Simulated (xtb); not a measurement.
# Run report: TaSF$_{3}$, frequency calculation

The run: frequency calculation of TaSF$_{3}$, SMILES [F][Ta]([F])([F])=[S]. Method and program: GFN2-xTB (xtb 6.7.1 later snapshot).

The geometry was optimised with GFN2-xTB.

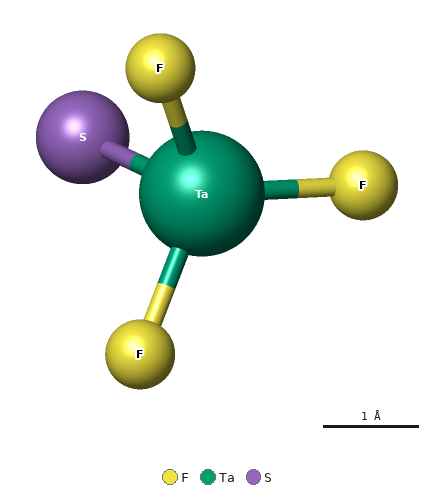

Figure 1. The structure (ball-and-stick view, seen at a tilt). Sticks mark near contacts.

**Input file (struc.xyz)**
```
5

F     -0.857910    -0.025818     1.702355
Ta    -0.068562    -0.216557     0.043429
F      1.548085    -1.110893     0.006035
F     -1.205872    -0.529683    -1.378043
S      0.584269     1.882953    -0.373776
```

**File xcontrol**
```
$hess
   sccacc=3
$end
```

Command:
```bash
xtb struc.xyz --hess --gfn2 -u 0 --input xcontrol | tee out.txt
```

**The program's output**
```
* xtb version 6.7.1
   ID    Z sym.   atoms
    1    9 F      1, 3, 4
    2   73 Ta     2
    3   16 S      5

           -------------------------------------------------
          |                Calculation Setup                |
           -------------------------------------------------

          program call               : xtb struc.xyz --hess --gfn2 -u 0 --input xcontrol
          coordinate file            : struc.xyz
          omp threads                :                     1

           -------------------------------------------------
          |                 G F N 2 - x T B                 |
           -------------------------------------------------

      * Hamiltonian:
        H0-scaling (s, p, d)           1.850000    2.230000    2.230000
        zeta-weighting                 0.500000
      * Dispersion:
        s8                             2.700000
        a1                             0.520000
        a2                             5.000000
        s9                             5.000000
      * Repulsion:
        kExp                           1.500000    1.000000
        rExp                           1.000000
      * Coulomb:
        alpha                          2.000000
        third order                    shell-resolved
        anisotropic                    true
        a3                             3.000000
        a5                             4.000000
        cn-shift                       1.200000
        cn-exp                         4.000000
        max-rad                        5.000000

          ...................................................
          :                      SETUP                      :
          :.................................................:
          :  # basis functions                  32          :
          :  # atomic orbitals                  30          :
          :  # shells                           12          :
          :  # electrons                        32          :
          :  max. iterations                   250          :
          :  Hamiltonian                  GFN2-xTB          :
          :  restarted?                      false          :
          :  GBSA solvation                  false          :
          :  PC potential                    false          :
          :  electronic temp.          300.0000000     K    :
          :  accuracy                    1.0000000          :
          :  -> integral cutoff          0.2500000E+02      :
          :  -> integral neglect         0.1000000E-07      :
          :  -> SCF convergence          0.1000000E-05 Eh   :
          :  -> wf. convergence          0.1000000E-03 e    :
          :  Broyden damping             0.4000000          :
          :  net charge                          0          :
          :  unpaired electrons                  0          :
          ...................................................

 iter      E             dE          RMSdq      gap      omega  full diag
   1    -19.4519145 -0.194519E+02  0.242E+01    2.12       0.0  T
   2    -19.4657550 -0.138405E-01  0.151E+01    4.04       1.0  T
   3    -19.6308841 -0.165129E+00  0.103E+01    2.43       1.0  T
   4    -19.5471610  0.837231E-01  0.134E+01    1.99       1.0  T
   5    -19.6040761 -0.569151E-01  0.852E+00    3.11       1.0  T
   6    -19.6355738 -0.314977E-01  0.885E-01    2.59       1.0  T
   7    -19.6356723 -0.984971E-04  0.108E+00    2.61       1.0  T
   8    -19.6360406 -0.368324E-03  0.404E-01    2.54       1.0  T
   9    -19.6361000 -0.594366E-04  0.182E-01    2.55       1.0  T
  10    -19.6361093 -0.931386E-05  0.413E-03    2.56      10.8  T
  11    -19.6361093 -0.116567E-07  0.208E-03    2.56      21.5  T
  12    -19.6361093  0.246364E-08  0.222E-03    2.56      20.2  T
  13    -19.6361093 -0.299192E-08  0.214E-04    2.56     208.9  T
  14    -19.6361093 -0.256613E-10  0.866E-05    2.56     516.5  T

   *** convergence criteria satisfied after 14 iterations ***

         #    Occupation            Energy/Eh            Energy/eV
      -------------------------------------------------------------
         1        2.0000           -0.8781936             -23.8969
       ...           ...                  ...                  ...
        10        2.0000           -0.5476381             -14.9020
        11        2.0000           -0.5450792             -14.8324
        12        2.0000           -0.5450380             -14.8312
        13        2.0000           -0.5427269             -14.7684
        14        2.0000           -0.4654522             -12.6656
        15        2.0000           -0.4198884             -11.4257
        16        2.0000           -0.4198415             -11.4245 (HOMO)
        17                         -0.3258138              -8.8658 (LUMO)
        18                         -0.3256438              -8.8612
        19                         -0.2775384              -7.5522
        20                         -0.2629135              -7.1542
        21                         -0.2625966              -7.1456
       ...                                ...                  ...
        30                          0.8573959              23.3309
      -------------------------------------------------------------
                  HL-Gap            0.0940277 Eh            2.5586 eV
             Fermi-level           -0.3728276 Eh          -10.1452 eV

 SCC (total)                   0 d,  0 h,  0 min,  0.007 sec
 SCC setup                      ...        0 min,  0.000 sec (  1.267%)
 Dispersion                     ...        0 min,  0.000 sec (  0.356%)
 classical contributions        ...        0 min,  0.000 sec (  0.081%)
 integral evaluation            ...        0 min,  0.001 sec ( 14.641%)
 iterations                     ...        0 min,  0.004 sec ( 58.729%)
 molecular gradient             ...        0 min,  0.002 sec ( 23.731%)
 printout                       ...        0 min,  0.000 sec (  0.994%)

         :::::::::::::::::::::::::::::::::::::::::::::::::::::
         ::                     SUMMARY                     ::
         :::::::::::::::::::::::::::::::::::::::::::::::::::::
         :: total energy             -19.608587318100 Eh    ::
         :: gradient norm              0.000092092879 Eh/a0 ::
         :: HOMO-LUMO gap              2.558623159182 eV    ::
         ::.................................................::
         :: SCC energy               -19.636108315230 Eh    ::
         :: -> isotropic ES            0.068996167045 Eh    ::
         :: -> anisotropic ES         -0.006127108184 Eh    ::
         :: -> anisotropic XC          0.000928220947 Eh    ::
         :: -> dispersion             -0.003110314098 Eh    ::
         :: repulsion energy           0.027520997129 Eh    ::
         :: add. restraining           0.000000000000 Eh    ::
         :: total charge              -0.000000000000 e     ::
         :::::::::::::::::::::::::::::::::::::::::::::::::::::

           -------------------------------------------------
          |                Numerical Hessian                |
           -------------------------------------------------
step length          :   0.00500
SCC accuracy         :   3.00000
Hessian scale factor :   1.00000
frozen atoms in %    :   0.00000    0
RMS gradient         :   0.00009
estimated CPU  time      0.00 min

writing file <hessian>, containing the non-mass-weighted Hessian matrix in atomic units (Eₕ/Bohr²).

 projected vibrational frequencies (cm⁻¹)
eigval :       -0.00    -0.00    -0.00    -0.00     0.00     0.00
eigval :       63.39    63.96   153.23   153.28   172.67   383.18
eigval :      415.70   416.59   459.28
           -------------------------------------------------
          |                Property Printout                |
           -------------------------------------------------

    * Orbital Energies and Occupations

         #    Occupation            Energy/Eh            Energy/eV
      -------------------------------------------------------------
         1        2.0000           -0.8781935             -23.8969
       ...           ...                  ...                  ...
         4        2.0000           -0.7538722             -20.5139
         5        2.0000           -0.5800691             -15.7845
         6        2.0000           -0.5558419             -15.1252
         7        2.0000           -0.5557914             -15.1239
         8        2.0000           -0.5542634             -15.0823
         9        2.0000           -0.5477296             -14.9045
        10        2.0000           -0.5476380             -14.9020
        11        2.0000           -0.5450790             -14.8324
        12        2.0000           -0.5450378             -14.8312
        13        2.0000           -0.5427268             -14.7683
        14        2.0000           -0.4654522             -12.6656
        15        2.0000           -0.4198886             -11.4258
        16        2.0000           -0.4198417             -11.4245 (HOMO)
        17                         -0.3258137              -8.8658 (LUMO)
        18                         -0.3256437              -8.8612
        19                         -0.2775384              -7.5522
        20                         -0.2629133              -7.1542
        21                         -0.2625964              -7.1456
        22                         -0.0819002              -2.2286
        23                         -0.0040803              -0.1110
        24                         -0.0040794              -0.1110
        25                          0.0036860               0.1003
        26                          0.0333049               0.9063
        27                          0.0333652               0.9079
       ...                                ...                  ...
        30                          0.8573960              23.3309
      -------------------------------------------------------------
                  HL-Gap            0.0940279 Eh            2.5586 eV
             Fermi-level           -0.3728277 Eh          -10.1452 eV

     #   Z          covCN         q      C6AA      α(0)
     1   9          0.659    -0.364    13.097     4.272
     2  73          2.807     1.279   256.043    34.926
     3   9          0.659    -0.364    13.094     4.271
     4   9          0.659    -0.364    13.096     4.272
     5  16          0.829    -0.188   146.973    20.506

 Mol. C6AA /au·bohr⁶  :       1461.026853
 Mol. C8AA /au·bohr⁸  :     114838.626728
 Mol. α(0) /au        :         68.245633

Wiberg/Mayer (AO) data.
largest (>0.10) Wiberg bond orders for each atom

 ---------------------------------------------------------------------------
     #   Z sym  total        # sym  WBO       # sym  WBO       # sym  WBO
 ---------------------------------------------------------------------------
     1   9      1.129 --     2      0.987
     2  73      5.310 --     5      2.349     3      0.987     4      0.987
                             1      0.987
     3   9      1.129 --     2      0.987
     4   9      1.129 --     2      0.987
     5  16      2.596 --     2      2.349
 ---------------------------------------------------------------------------

Topologies differ in total number of bonds
Writing topology from bond orders to xtbtopo.mol

molecular dipole:
                 x           y           z       tot (Debye)
 q only:       -0.018      -0.047       0.011
   full:       -0.477      -1.517       0.303       4.114
molecular quadrupole (traceless):
                xx          xy          yy          xz          yz          zz
 q only:       -0.940       1.056       2.108      -0.211      -0.679      -1.168
  q+dip:       -0.281       0.341       0.662      -0.069      -0.220      -0.381
   full:        0.554      -0.577      -1.171       0.113       0.365       0.617

           -------------------------------------------------
          |               Frequency Printout                |
Molecule has the following symmetry elements: (C3) 3*(sigma)
It seems to be the C3v point group
           -------------------------------------------------
 projected vibrational frequencies (cm⁻¹)
eigval :       -0.00    -0.00    -0.00    -0.00     0.00     0.00
eigval :       63.39    63.96   153.23   153.28   172.67   383.18
eigval :      415.70   416.59   459.28
 reduced masses (amu)
    1:     27.38    2:     46.05    3:     41.77    4:     27.81    5:     25.06    6:     33.26
    7:     21.69    8:     21.67    9:     23.82   10:     23.83   11:     22.92   12:     19.17
   13:     20.81   14:     20.82   15:     36.14
 IR intensities (km·mol⁻¹)
    1:      2.31    2:      0.49    3:      0.71    4:      0.51    5:      1.10    6:      0.58
    7:     26.61    8:     26.62    9:      4.69   10:      4.67   11:     11.37   12:     23.12
   13:     46.89   14:     47.20   15:      8.92
 Raman intensities (Ä⁴*amu⁻¹)
    1:      0.00    2:      0.00    3:      0.00    4:      0.00    5:      0.00    6:      0.00
    7:      0.00    8:      0.00    9:      0.00   10:      0.00   11:      0.00   12:      0.00
   13:      0.00   14:      0.00   15:      0.00
 output can be read by thermo (or use thermo option).
 writing <g98.out> molden fake output.
 recommended (thermochemical) frequency scaling factor: 1.0
           -------------------------------------------------
          |             Thermodynamic Functions             |
           -------------------------------------------------

c3v symmetry found (for desy threshold:  0.10E+00) used in thermo

          ...................................................
          :                      SETUP                      :
          :.................................................:
          :  # frequencies                           9      :
          :  # imaginary freq.                       0      :
          :  linear?                             false      :
          :  only rotor calc.                    false      :
          :  symmetry                              c3v      :
          :  rotational number                       3      :
          :  scaling factor                  1.0000000      :
          :  rotor cutoff                   50.0000000 cm⁻¹ :
          :  imag. cutoff                  -20.0000000 cm⁻¹ :
          :.................................................:

    mode    ω/cm⁻¹     T·S(HO)/kcal·mol⁻¹    T·S(FR)/kcal·mol⁻¹   T·S(vib)
   ------------------------------------------------------------------------
       1     63.39    -1.29663 ( 72.09%)    -0.98594 ( 27.91%)    -1.20991
       2     63.96    -1.29128 ( 72.81%)    -0.98325 ( 27.19%)    -1.20754
       3    153.23    -0.78464 ( 98.88%)    -0.72464 (  1.12%)    -0.78397
       4    153.28    -0.78445 ( 98.88%)    -0.72454 (  1.12%)    -0.78378
       5    172.67    -0.71741 ( 99.30%)    -0.68927 (  0.70%)    -0.71722
   ------------------------------------------------------------------------

   temp. (K)  partition function   enthalpy   heat capacity  entropy
                                   cal/mol     cal/K/mol   cal/K/mol   J/K/mol
 298.15  VIB   164.                 2926.288     14.769     19.378
         ROT  0.877E+05              888.727      2.981     25.599
         INT  0.144E+08             3815.015     17.749     44.976
         TR   0.136E+27             1481.212      4.968     42.679
         TOT                        5296.2277    22.7174    87.6552   366.7494

       T/K    H(0)-H(T)+PV         H(T)/Eh          T*S/Eh         G(T)/Eh
   ------------------------------------------------------------------------
    298.15    0.844008E-02    0.136372E-01    0.416478E-01   -0.280106E-01
   ------------------------------------------------------------------------

         :::::::::::::::::::::::::::::::::::::::::::::::::::::
         ::                  THERMODYNAMIC                  ::
         :::::::::::::::::::::::::::::::::::::::::::::::::::::
         :: total free energy         -19.636597908815 Eh   ::
         ::.................................................::
         :: total energy              -19.608587318108 Eh   ::
         :: zero point energy           0.005197150228 Eh   ::
         :: G(RRHO) w/o ZPVE           -0.033207740935 Eh   ::
         :: G(RRHO) contrib.           -0.028010590707 Eh   ::
         :::::::::::::::::::::::::::::::::::::::::::::::::::::

           -------------------------------------------------
          | TOTAL ENERGY              -19.608587318108 Eh   |
          | TOTAL ENTHALPY            -19.594950091801 Eh   |
          | TOTAL FREE ENERGY         -19.636597908815 Eh   |
          | GRADIENT NORM               0.000092015196 Eh/α |
          | HOMO-LUMO GAP               2.558630722291 eV   |
           -------------------------------------------------

------------------------------------------------------------------------
------------------------------------------------------------------------
 total:
 *  cpu-time:     0 d,  0 h,  0 min,  0.140 sec
 * ratio c/w:     1.000 speedup
 SCF:
 *  cpu-time:     0 d,  0 h,  0 min,  0.007 sec
 * ratio c/w:     1.000 speedup
 analytical hessian:
 *  cpu-time:     0 d,  0 h,  0 min,  0.122 sec
 * ratio c/w:     1.000 speedup
```

**Standard error**
```
normal termination of xtb
```

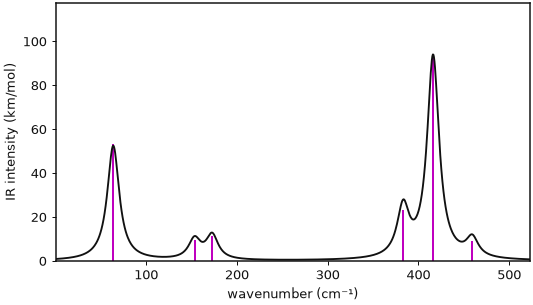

Figure 2. Harmonic infrared spectrum, unscaled: sticks (degenerate modes added up, dark ones marked on the axis) with a Lorentzian envelope of 16 cm⁻¹ full width, scaled to the tallest stick. 9 modes from 63 to 459 cm⁻¹, none imaginary. The strongest line is at 416 cm⁻¹ (94 km/mol). All modes, in cm⁻¹ (km/mol): 63 (27), 64 (27), 153 (4.7), 153 (4.7), 173 (11.4), 383 (23), 416 (47), 417 (47), 459 (8.9).

**Summary**

- outcome: converged
- electrons treated: 32
- total energy: −19.608587 hartree
- dispersion energy: −0.003110 hartree
- basis functions: 32
- HOMO: −11.42 eV
- LUMO: −8.87 eV
- zero-point energy: 0.005197 hartree
- dipole moment: 4.11 D
- wavenumbers, lowest and highest: 63 and 459 cm⁻¹
- hardware: 1 thread of Arm Neoverse N1, 24 GiB of memory available, shared host
- peak memory: 0.075 GiB

**Notes**

Settings chosen away from the usual ones: method = gfn2-xtb; task = frequencies; x = {"hess_scc_accuracy": 3}; geo = {"prev": "A"}. These settings are looser than, or depart from, a standard set-up, so the numbers are not reference values for this system.
